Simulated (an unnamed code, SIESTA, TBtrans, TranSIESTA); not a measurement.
# Green-function transport: 2 layers of CaO(001) between Li(100) leads (relaxed at zero bias, lead layers held), part 4 of 5

A study of how the conductance of 2 layers of CaO(001) between Li(100) leads (relaxed at zero bias, lead layers held) changes with the level of theory. The current runs along the third cell vector; the first and last atoms are layers of the leads.

SIESTA 5.4.2, the unnamed code, TranSIESTA 5.4.2 and TBtrans 5.4.2; PBE, numerical atomic orbitals (DZP), PseudoDojo norm-conserving files converted to PSML; other levels are named step by step (the session's first sound run).

So far, transmission at the Fermi level: step 3 (the same cell by plane waves, PBE) 0.0755; step 6 (TBtrans, PBE PseudoDojo norm-conserving, case PBE, DZP) 0.0236; step 8 (TBtrans, PBE PseudoDojo norm-conserving, case basis SZ) 0.0853. Also open channels of the lead: step 6 1.23.

## 9. The junction at zero bias, case basis TZP

This step: PBE, numerical atomic orbitals (TZP), PseudoDojo norm-conserving files converted to PSML; open system by non-equilibrium Green functions (TranSIESTA 5.4.2).

Changed here: basis TZP. A smaller basis is cheaper as a rule and a larger one more complete; the conductance shows what that is worth. The electrode was run again at this level first.

The input, DEV.fdf:

```
SystemLabel DEV
NumberOfAtoms 16
NumberOfSpecies 3
%block ChemicalSpeciesLabel
  1 3 Li
  2 8 O
  3 20 Ca
%endblock ChemicalSpeciesLabel
LatticeConstant 1.0 Ang
%block LatticeVectors
  3.440000 0.000000 0.000000
  0.000000 3.440000 0.000000
  0.000000 0.000000 25.340000
%endblock LatticeVectors
AtomicCoordinatesFormat Ang
%block AtomicCoordinatesAndAtomicSpecies
  0.000000 0.000000 0.860000 1
  1.720000 1.720000 2.580000 1
  0.000000 0.000000 4.300000 1
  1.720000 1.720000 6.020000 1
  -0.000000 0.000000 7.689416 1
  1.720000 1.720000 9.483070 1
  1.720000 1.720000 11.445445 2
  0.000000 0.000000 11.416645 3
  -0.000000 0.000000 13.894557 2
  1.720000 1.720000 13.923353 3
  -0.000000 0.000000 15.856931 1
  1.720000 1.720000 17.650584 1
  0.000000 0.000000 19.320000 1
  1.720000 1.720000 21.040000 1
  0.000000 0.000000 22.760000 1
  1.720000 1.720000 24.480000 1
%endblock AtomicCoordinatesAndAtomicSpecies
XC.Functional GGA
XC.Authors PBE
PAO.BasisSize TZP
PAO.EnergyShift 0.01 Ry
PAO.SplitNorm 0.15
Mesh.Cutoff 300 Ry
ElectronicTemperature 300 K
Spin non-polarized
MaxSCFIterations 200
SCF.MustConverge true
SCF.DM.Tolerance 0.002
SCF.H.Tolerance 0.03 eV
TS.SCF.DM.Tolerance 0.0001
TS.SCF.H.Tolerance 2.205e-04 Ry
SCF.Mixer.Method Pulay
SCF.Mixer.Weight 0.05
SCF.Mixer.History 10
WriteMullikenPop 1
PAO.Polarization.NonPerturbative true
%block kgrid.MonkhorstPack
  8 0 0 0.0
  0 8 0 0.0
  0 0 2 0.0
%endblock kgrid.MonkhorstPack
%block TS.Elecs
  Left
  Right
%endblock TS.Elecs
%block TS.Elec.Left
  HS ELEC.TSHS
  DM-init bulk
  chemical-potential Left
  semi-inf-direction -A3
  electrode-position 1
  bulk true
  Eta 0.0001 eV
  Out-of-core true
  tbt.Out-of-core false
%endblock TS.Elec.Left
%block TS.Elec.Right
  HS ELEC.TSHS
  DM-init bulk
  chemical-potential Right
  semi-inf-direction +A3
  electrode-position end -1
  bulk true
  Eta 0.0001 eV
  Out-of-core true
  tbt.Out-of-core false
%endblock TS.Elec.Right
%block TS.ChemPots
  Left
  Right
%endblock TS.ChemPots
%block TS.ChemPot.Left
  mu V/2
  contour.eq
    begin
      C-Left
      T-Left
    end
%endblock TS.ChemPot.Left
%block TS.Contour.C-Left
  part circle
  from -70.0 eV + V/2 to -10 kT + V/2
  points 40
  method g-legendre
%endblock TS.Contour.C-Left
%block TS.Contour.T-Left
  part tail
  from prev to inf
  points 10
  method g-fermi
%endblock TS.Contour.T-Left
%block TS.ChemPot.Right
  mu -V/2
  contour.eq
    begin
      C-Right
      T-Right
    end
%endblock TS.ChemPot.Right
%block TS.Contour.C-Right
  part circle
  from -70.0 eV - V/2 to -10 kT - V/2
  points 40
  method g-legendre
%endblock TS.Contour.C-Right
%block TS.Contour.T-Right
  part tail
  from prev to inf
  points 10
  method g-fermi
%endblock TS.Contour.T-Right
TS.Elecs.Neglect.Principal true
TS.Contours.Eq.Pole 2.5 eV
%block TS.Contours.nEq
  neq
%endblock TS.Contours.nEq
%block TS.Contour.nEq.neq
  part line
  from -|V|/2 - 5 kT to |V|/2 + 5 kT
  delta 0.02 eV
  method mid-rule
%endblock TS.Contour.nEq.neq
Diag.ParallelOverK true
SaveElectrostaticPotential true
DM.UseSaveDM true
SolutionMethod transiesta
TS.Voltage 0 eV
TS.SCF.dQ.Converge false
TS.Contours.nEq.Eta 0.005 eV
```

On the command line:

```console
> OMP_NUM_THREADS=1 mpirun -n 4 siesta DEV.fdf > tzp.scf0.out
```

Log:

```text
[...]
initatomlists: Number of atoms, orbitals, and projectors:     16   138   158
siesta: k-grid: Number of k-points = 77
ts: Voltage                                         =    0.0000 Volts
Attempting to read DM, EDM from TSDE file... Failed...
Attempting to read DM from file... Failed...
InitMesh: MESH = 36 x 36 x 270 = 349920
[...]
iscf     Eharris(eV)        E_KS(eV)     FreeEng(eV)     dDmax    Ef(eV) dHmax(eV)
[...]
ts-scf:   29    -5480.204597    -5480.194142    -5480.194142  0.000404 -6.093542  0.009700
[...]
ts-scf:   31    -5480.197130    -5480.183515    -5480.183515  0.000329 -6.093542  0.001385
ts-q:    43.453    11.280     0.633    11.280     0.633 -0.607E-03
ts-scf:   32    -5480.185907    -5480.184695    -5480.184695  0.000027 -6.093542  0.000414
[...]
SCF Convergence by DM+H criterion
max |DM_out - DM_in|         :     0.0000274986
max |H_out - H_in|      (eV) :     0.0004142604
     Q(TS) - Q(dev)          :    -0.0006071692
SCF cycle converged after 32 iterations
Total charge                  [Q]  :     67.99939
Excess charge                [dQ]  : -6.07169E-04
siesta:         Total =   -5358.978243
siesta:         Fermi =      -6.093542
Job completed
```

The potential energy less E_F, planar mean oscillates, so the rows of the table below give means over windows of 1.69 Å about each position, cut where the curve ends. Its maxima inside the range that stand out by 2 % of the span (Å: eV): 1.7: 0.517, 3.5: 0.515, 5.2: 0.594, 6.9: 0.341, 8.5: 1.000, 10.1: -1.33, 12.7: -1.23, 15.2: -1.33, 16.8: 0.999, 18.5: 0.341, 20.2: 0.594, 21.9: 0.515, 23.7: 0.517. Its minima: 0.8: -1.63, 2.5: -1.61, 4.3: -1.61, 6.0: -1.61, 7.7: -1.50, 9.6: -2.27, 11.4: -21.4, 13.9: -21.4, 15.8: -2.27, 17.6: -1.50, 19.3: -1.61, 21.0: -1.61, 22.8: -1.61, 24.5: -1.63.

Electrostatic, planar mean. Table of potential energy less E_F, planar mean by z; means over each step:

| z (Å) | potential energy less E_F, planar mean (eV) |
| --- | --- |
| 0.84 | -0.479 |
| 2.54 | -0.480 |
| 4.23 | -0.459 |
| 5.92 | -0.468 |
| 7.61 | -0.372 |
| 9.30 | -0.843 |
| 10.99 | -10.6 |
| 12.68 | -4.07 |
| 14.37 | -10.5 |
| 16.05 | -0.830 |
| 17.75 | -0.376 |
| 19.44 | -0.467 |
| 21.12 | -0.459 |
| 22.82 | -0.480 |
| 24.51 | -0.543 |

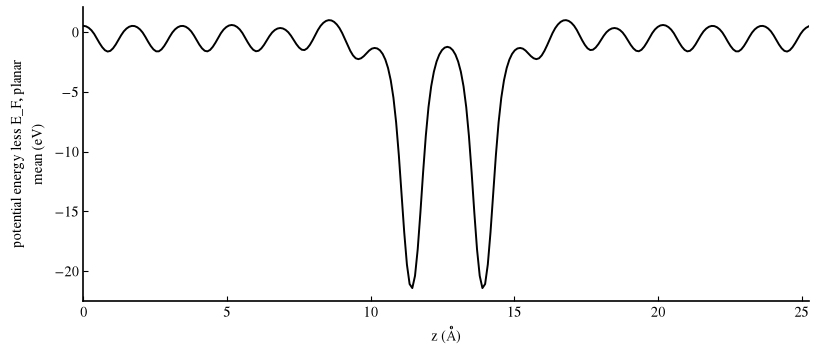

Potential energy less E_F, planar mean against z.

The open region is not held to a fixed charge; it ends 6.1e-4 electron under neutrality, which is small.

## 10. Transmission at zero bias, case basis TZP

This step: PBE, numerical atomic orbitals (TZP), PseudoDojo norm-conserving files converted to PSML; open system by non-equilibrium Green functions (TBtrans 5.4.2).

The input, TBT.fdf:

```
TS.Voltage 0 eV
%block TBT.k
  14 0 0 0.0
  0 14 0 0.0
  0 0 1 0.0
%endblock TBT.k
%block TBT.Contour.line
  from -1.02 eV to 1.02 eV
  delta 0.04 eV
  method mid-rule
%endblock TBT.Contour.line
TBT.T.Bulk true
TBT.DOS.Gf true
TBT.T.Eig 0
TBT.Elecs.Eta 0.0001 eV
%include DEV.fdf
```

On the command line:

```console
> OMP_NUM_THREADS=1 mpirun -n 4 tbtrans TBT.fdf > tzp.tbt0.out
```

Log:

```text
[set-up: chosen lines alone; mixer, timer, moment and ruler lines and repeats of a warning are left out throughout]
                           *  WELCOME TO TBtrans  *
reinit: Reading from file TBT.fdf
reinit: System Label: DEV
tbt: Number of transport k-points = 100
tbt: Electronic temperature (reference)             =  300.0000 K
tbt: No applied bias
tbt:           >> Electrodes <<
tbt: >> Left
tbt:   Chemical shift                               =    0.000000 eV
tbt:   Electronic temperature                       =  300.000000 K
[...]
Overlap          :  S(27,2778)|@R=2 = -0.655E-05
 Right principal cell is extending out with 64 elements:
    Atom 1 connects with atom 4
    Orbital 6 connects with orbital 27
    Hamiltonian value: |H(6,4143)|@R=-2 =  0.223E-02 eV
    Overlap          :  S(6,4143)|@R=-2 = -0.655E-05
Region (8): [A]-device
  [ 5 -- 12 ]
  [ 1 -- 4 ]
  [ 13 -- 16 ]
Region (2): [TRI] device region
tbt: Estimated file size of DEV.TBT.nc: 2.751 MB
[...]
Currents (ensure entire Fermi function window):
Left -> Right, V [V] / I [A]:  0.00000     V /  0.00000     A
Left -> Right, V [V] / P [W]:  0.00000     V /  0.00000     W
```

One spin. Transmission against energy, zero at the Fermi level:

| energy (eV) | transmission |
| --- | --- |
| -1.000 | 0.0155 |
| -0.920 | 0.0158 |
| -0.800 | 0.0164 |
| -0.720 | 0.0168 |
| -0.600 | 0.0177 |
| -0.520 | 0.0184 |
| -0.400 | 0.0195 |
| -0.320 | 0.0201 |
| -0.200 | 0.0218 |
| -0.120 | 0.0230 |
| 0.000 | 0.0248 |
| 0.120 | 0.0268 |
| 0.200 | 0.0283 |
| 0.320 | 0.0307 |
| 0.400 | 0.0324 |
| 0.480 | 0.0337 |
| 0.600 | 0.0366 |
| 0.720 | 0.0395 |
| 0.800 | 0.0416 |
| 0.840 | 0.0477 |
| 0.880 | 0.0454 |
| 1.000 | 0.0457 |

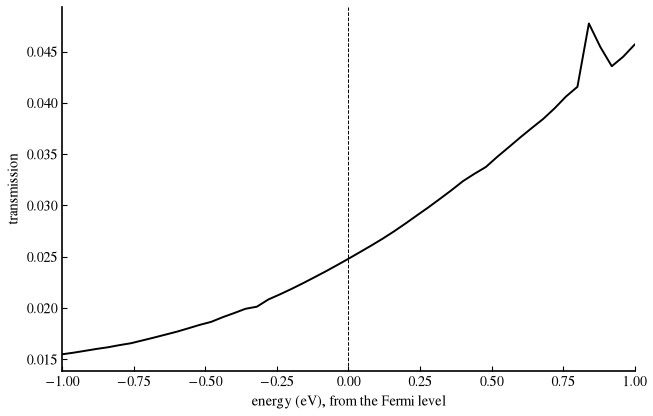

Transmission against energy.

The conductance is 0.0248 G0, 5.3 % over that of the case PBE, DZP. The thermopower is negative, since T(E) rises through the Fermi level. Per area that is a resistance of 0.0615 Ω µm².

## 11. The junction at zero bias, case functional LDA

This step: LDA, numerical atomic orbitals (DZP), PseudoDojo norm-conserving files converted to PSML; open system by non-equilibrium Green functions (TranSIESTA 5.4.2).

Changed here: functional LDA. The functional moves the levels of the channel against the Fermi level. The electrode was run again at this level first.

DEV.fdf: that of step 9 with these lines changed.

```diff
@@ -33,5 +33,5 @@
 %endblock AtomicCoordinatesAndAtomicSpecies
-XC.Functional GGA
-XC.Authors PBE
-PAO.BasisSize TZP
+XC.Functional LDA
+XC.Authors PW92
+PAO.BasisSize DZP
 PAO.EnergyShift 0.01 Ry
```

On the command line:

```console
> OMP_NUM_THREADS=1 mpirun -n 4 siesta DEV.fdf > lda.scf0.out
```

Log:

```text
[...]
initatomlists: Number of atoms, orbitals, and projectors:     16   116   158
siesta: k-grid: Number of k-points = 77
ts: Voltage                                         =    0.0000 Volts
Attempting to read DM, EDM from TSDE file... Failed...
Attempting to read DM from file... Failed...
InitMesh: MESH = 36 x 36 x 270 = 349920
[...]
iscf     Eharris(eV)        E_KS(eV)     FreeEng(eV)     dDmax    Ef(eV) dHmax(eV)
[...]
ts-scf:   31    -5459.942109    -5459.934742    -5459.934742  0.000163 -6.301173  0.001072
[...]
ts-scf:   33    -5459.921154    -5459.936088    -5459.936088  0.000324 -6.301173  0.000808
ts-q:    43.479    11.316     0.602    11.316     0.602 -0.401E-03
ts-scf:   34    -5459.932409    -5459.934282    -5459.934282  0.000060 -6.301173  0.002640
[...]
SCF Convergence by DM+H criterion
max |DM_out - DM_in|         :     0.0000600102
max |H_out - H_in|      (eV) :     0.0026397864
     Q(TS) - Q(dev)          :    -0.0004006381
SCF cycle converged after 34 iterations
Total charge                  [Q]  :     67.99960
Excess charge                [dQ]  : -4.00638E-04
siesta:         Total =   -5326.593575
siesta:         Fermi =      -6.301173
Job completed
```

The potential energy less E_F, planar mean oscillates, so the rows of the table below give means over windows of 1.69 Å about each position, cut where the curve ends. Its maxima inside the range that stand out by 2 % of the span (Å: eV): 1.7: 0.636, 3.5: 0.635, 5.2: 0.710, 6.9: 0.453, 8.5: 1.12, 10.1: -1.09, 12.7: -0.903, 15.2: -1.09, 16.8: 1.13, 18.5: 0.455, 20.2: 0.711, 21.9: 0.636, 23.7: 0.637. Its minima: 0.8: -1.60, 2.5: -1.58, 4.3: -1.58, 6.0: -1.58, 7.7: -1.48, 9.6: -2.17, 11.4: -21.1, 13.9: -21.1, 15.8: -2.17, 17.6: -1.48, 19.3: -1.58, 21.0: -1.58, 22.8: -1.58, 24.5: -1.60.

Electrostatic, planar mean. Potential energy less E_F, planar mean against z; means over each step:

| z (Å) | potential energy less E_F, planar mean (eV) |
| --- | --- |
| 0.84 | -0.393 |
| 2.54 | -0.394 |
| 4.23 | -0.373 |
| 5.92 | -0.391 |
| 7.61 | -0.292 |
| 9.30 | -0.710 |
| 10.99 | -10.3 |
| 12.68 | -3.76 |
| 14.37 | -10.2 |
| 16.05 | -0.696 |
| 17.75 | -0.294 |
| 19.44 | -0.388 |
| 21.12 | -0.372 |
| 22.82 | -0.393 |
| 24.51 | -0.459 |

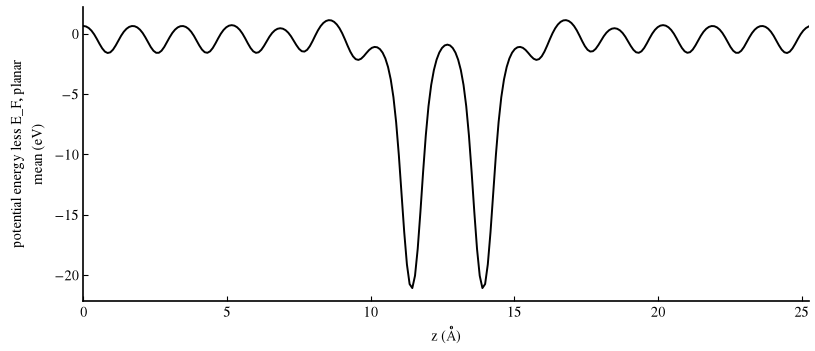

Potential energy less E_F, planar mean against z.

The open region is not held to a fixed charge; it ends 4.0e-4 electron under neutrality, which is small.

## 12. T(E) at 0 V, case functional LDA

This step: LDA, numerical atomic orbitals (DZP), PseudoDojo norm-conserving files converted to PSML; open system by non-equilibrium Green functions (TBtrans 5.4.2).

TBT.fdf is that of step 10.

On the command line:

```console
> OMP_NUM_THREADS=1 mpirun -n 4 tbtrans TBT.fdf > lda.tbt0.out
```

Log:

```text
[set-up: chosen lines alone; mixer, timer, moment and ruler lines and repeats of a warning are left out throughout]
                           *  WELCOME TO TBtrans  *
reinit: Reading from file TBT.fdf
reinit: System Label: DEV
tbt: Number of transport k-points = 100
tbt: Electronic temperature (reference)             =  300.0000 K
tbt: No applied bias
tbt:           >> Electrodes <<
tbt: >> Left
tbt:   Chemical shift                               =    0.000000 eV
tbt:   Electronic temperature                       =  300.000000 K
[...]
Overlap          :  S(23,2357)|@R=2 = -0.951E-05
 Right principal cell is extending out with 64 elements:
    Atom 1 connects with atom 4
    Orbital 5 connects with orbital 23
    Hamiltonian value: |H(5,3551)|@R=-2 =  0.282E-02 eV
    Overlap          :  S(5,3551)|@R=-2 = -0.951E-05
Region (8): [A]-device
  [ 5 -- 12 ]
  [ 1 -- 4 ]
  [ 13 -- 16 ]
Region (2): [TRI] device region
tbt: Estimated file size of DEV.TBT.nc: 2.322 MB
[...]
Currents (ensure entire Fermi function window):
Left -> Right, V [V] / I [A]:  0.00000     V /  0.00000     A
Left -> Right, V [V] / P [W]:  0.00000     V /  0.00000     W
```

One spin. Transmission against energy, zero at the Fermi level:

| energy (eV) | transmission |
| --- | --- |
| -1.000 | 0.0159 |
| -0.880 | 0.0165 |
| -0.760 | 0.0165 |
| -0.640 | 0.0184 |
| -0.520 | 0.0196 |
| -0.400 | 0.0212 |
| -0.280 | 0.0230 |
| -0.160 | 0.0250 |
| -0.040 | 0.0273 |
| 0.000 | 0.0281 |
| 0.040 | 0.0290 |
| 0.160 | 0.0317 |
| 0.280 | 0.0347 |
| 0.400 | 0.0378 |
| 0.520 | 0.0405 |
| 0.640 | 0.0438 |
| 0.760 | 0.0476 |
| 0.880 | 0.0563 |
| 1.000 | 0.0542 |

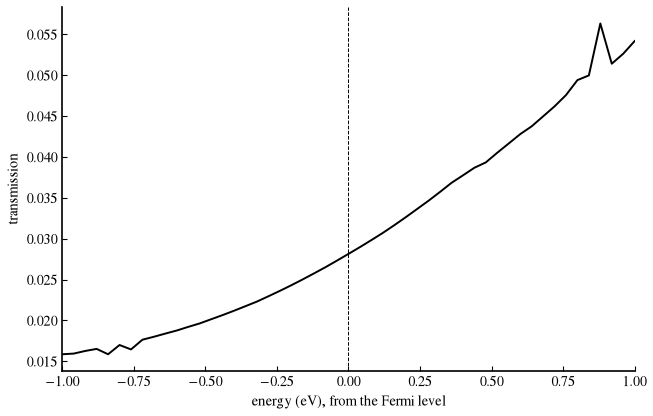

Transmission, plotted against energy.

The conductance is 0.0282 G0, 20 % over that of the case PBE, DZP. The thermopower is negative, since T(E) rises through the Fermi level. By hand: Mott's formula S = −(π²k²T/3e) d ln T/dE has the factor 7.33 µV/K × eV at 300 K; T(−0.05 eV) = 0.02713 and T(+0.05 eV) = 0.02919 give a slope of 0.733 per eV and S ≈ -5.37 µV/K, against -5.37 from the full integral. Per area that is a resistance of 0.0542 Ω µm².

## 13. The junction at zero bias, case basis DZ

This step: PBE, numerical atomic orbitals (DZ), PseudoDojo norm-conserving files converted to PSML; open system by non-equilibrium Green functions (TranSIESTA 5.4.2).

Changed here: basis DZ. A smaller basis is cheaper as a rule and a larger one more complete; the conductance shows what that is worth. The electrode was run again at this level first.

DEV.fdf: that of step 11 with these lines changed.

```diff
@@ -33,5 +33,5 @@
 %endblock AtomicCoordinatesAndAtomicSpecies
-XC.Functional LDA
-XC.Authors PW92
-PAO.BasisSize DZP
+XC.Functional GGA
+XC.Authors PBE
+PAO.BasisSize DZ
 PAO.EnergyShift 0.01 Ry
```

On the command line:

```console
> OMP_NUM_THREADS=1 mpirun -n 4 siesta DEV.fdf > dz.scf0.out
```

Log:

```text
[...]
initatomlists: Number of atoms, orbitals, and projectors:     16    64   158
siesta: k-grid: Number of k-points = 77
ts: Voltage                                         =    0.0000 Volts
Attempting to read DM, EDM from TSDE file... Failed...
Attempting to read DM from file... Failed...
InitMesh: MESH = 36 x 36 x 270 = 349920
[...]
iscf     Eharris(eV)        E_KS(eV)     FreeEng(eV)     dDmax    Ef(eV) dHmax(eV)
[...]
ts-scf:   19    -5478.908162    -5478.903146    -5478.903146  0.000199 -5.330697  0.001163
[...]
ts-scf:   21    -5478.913314    -5478.902394    -5478.902394  0.000439 -5.330697  0.000135
ts-q:    44.988    12.800    -0.895    12.800    -0.895 -0.810E-03
ts-scf:   22    -5478.901691    -5478.902046    -5478.902046  0.000014 -5.330697  0.000300
[...]
SCF Convergence by DM+H criterion
max |DM_out - DM_in|         :     0.0000140248
max |H_out - H_in|      (eV) :     0.0002995107
     Q(TS) - Q(dev)          :    -0.0008096038
SCF cycle converged after 22 iterations
Total charge                  [Q]  :     67.99919
Excess charge                [dQ]  : -8.09604E-04
siesta:         Total =   -5353.795793
siesta:         Fermi =      -5.330697
Job completed
```

The potential energy less E_F, planar mean oscillates, so the rows of the table below give means over windows of 1.69 Å about each position, cut where the curve ends. Its maxima inside the range that stand out by 2 % of the span (Å: eV): 1.7: -0.246, 3.5: -0.248, 5.2: -0.198, 6.9: -0.456, 8.5: -0.160, 10.2: -2.40, 12.7: -1.86, 15.1: -2.40, 16.8: -0.160, 18.5: -0.456, 20.2: -0.198, 21.9: -0.248, 23.7: -0.246. Its minima: 0.8: -2.41, 2.5: -2.39, 4.3: -2.39, 6.0: -2.45, 7.7: -2.35, 9.6: -3.59, 11.4: -21.7, 13.9: -21.7, 15.8: -3.59, 17.6: -2.35, 19.3: -2.45, 21.0: -2.39, 22.8: -2.39, 24.5: -2.41.

Electrostatic, planar mean. Table of potential energy less E_F, planar mean by z; means over each step:

| z (Å) | potential energy less E_F, planar mean (eV) |
| --- | --- |
| 0.84 | -1.25 |
| 2.54 | -1.25 |
| 4.23 | -1.23 |
| 5.92 | -1.29 |
| 7.61 | -1.25 |
| 9.30 | -2.11 |
| 10.99 | -11.1 |
| 12.68 | -4.57 |
| 14.37 | -11.0 |
| 16.05 | -2.10 |
| 17.75 | -1.25 |
| 19.44 | -1.29 |
| 21.12 | -1.23 |
| 22.82 | -1.25 |
| 24.51 | -1.31 |

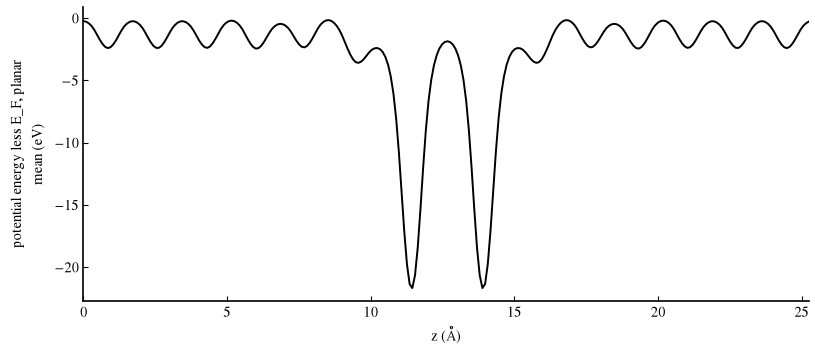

Potential energy less E_F, planar mean, plotted against z.

The open region is not held to a fixed charge; it ends 8.1e-4 electron under neutrality, which is small.

(Part 4 of 5 ends here.)

[Logs are printed without paths, hosts, clocks, repeated set-up lines and the standing remarks that a program may print on its own settings, such as how far it seeks lower states.]

[Hosts, paths, dates, database ids (printed as entryN), source tags and the programs' standing remarks are cut or masked in the printed files.]

[The hand estimate by Mott's formula is printed only where it lies within 25 % of the full integral.]
